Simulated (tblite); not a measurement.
# Run report: SiPNH4O (charge +1), energy and gradient calculation

- system: SiPNH4O, charge +1, multiplicity 2
- method: GFN1-xTB, U-SCC (tblite 0.8.0)

The geometry is that of the parent species in another charge or spin state. The geometry comes from this level: GFN2-xTB.

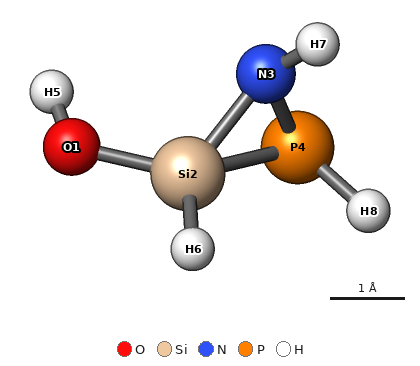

The structure (ball-and-stick view, seen at a tilt; atoms are numbered from 1 in the order of the input).

Input (run.py)
```python
# GFN1-xTB energy and gradient with ASE
import json
import numpy as np
from ase import Atom, Atoms
from tblite.ase import TBLite
from ase.units import Hartree
from ase.units import Debye

atoms = Atoms([
    Atom("O", (-0.421840, 1.802720, -0.750530)),
    Atom("Si", (0.105550, 0.615940, 0.212720)),
    Atom("N", (0.354570, -0.886790, -0.590780)),
    Atom("P", (-0.998660, -1.285600, 0.513990)),
    Atom("H", (-0.926640, 1.594780, -1.533220)),
    Atom("H", (0.992550, 1.253510, 1.154830)),
    Atom("H", (1.163770, -1.477060, -0.682170)),
    Atom("H", (-0.269310, -1.617500, 1.675140)),
])
start = atoms.get_positions()

atoms.calc = TBLite(
    method="GFN1-xTB",
    charge=1,
    multiplicity=2,
    accuracy=0.1,
    spin_polarization=1.0,
    verbosity=0,
)
print(f"E: {atoms.get_potential_energy() / Hartree:.6f} Eh")
print(f"Dipole: {np.linalg.norm(atoms.get_dipole_moment()) / Debye:.4f} D")
print("Charges:", np.round(atoms.get_charges(), 4))
print("Forces (eV/angstrom):")
for a, F in zip(atoms, atoms.get_forces()):
    print(f"{a.symbol:<2} {F[0]:11.6f} {F[1]:11.6f} {F[2]:11.6f}")
json.dump(dict(energy=atoms.get_potential_energy(), forces=atoms.get_forces().tolist(), dipole=atoms.get_dipole_moment().tolist(), charges=atoms.get_charges().tolist(),
               symbols=atoms.get_chemical_symbols(), start=start.tolist(), final=atoms.positions.tolist()), open("results.json", "w"))
```

Machine: 1 thread of Intel Xeon @ 2.70GHz, 189 GiB of memory available, shared host.

Launch command:
```bash
python run.py
```

Log
```
E: -14.126532 Eh
Dipole: 2.6003 D
Charges: [-0.4357  0.6433 -0.2938  0.1849  0.4272  0.0763  0.2761  0.1218]
Forces (eV/angstrom):
O     0.142204   -1.363069    0.702053
Si    0.372370    2.556800   -0.329022
N    -0.215040   -0.869239    0.056057
P     0.071049   -0.129753    0.218327
H    -0.298794    0.794962   -0.562371
H    -0.224626   -0.083726   -0.003289
H     0.231323   -0.333704    0.024178
H    -0.078486   -0.572273   -0.105933
```

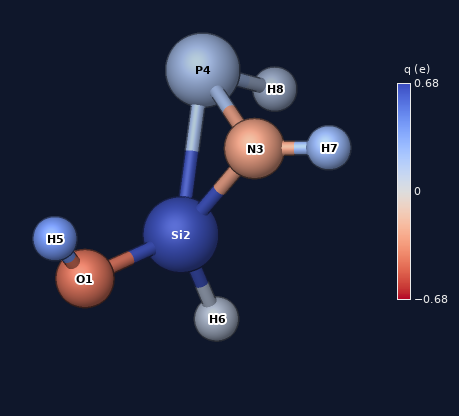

Mulliken charges, as the colour of each atom (ball-and-stick view, seen at an oblique angle; atoms are numbered from 1 in the order of the input). By element: O −0.44, Si +0.64, N −0.29, P +0.18 and H +0.08 to +0.43 e.

Results in brief

- outcome: converged
- total energy: −14.126531 hartree
- largest force: 2.605 eV/Å
- peak memory: 0.067 GiB

Cost: the tblite run behind this (8 atoms in its input) took 0.28 s on one thread of Intel Xeon at 2.7 GHz. The machine was shared, so the time is rough.
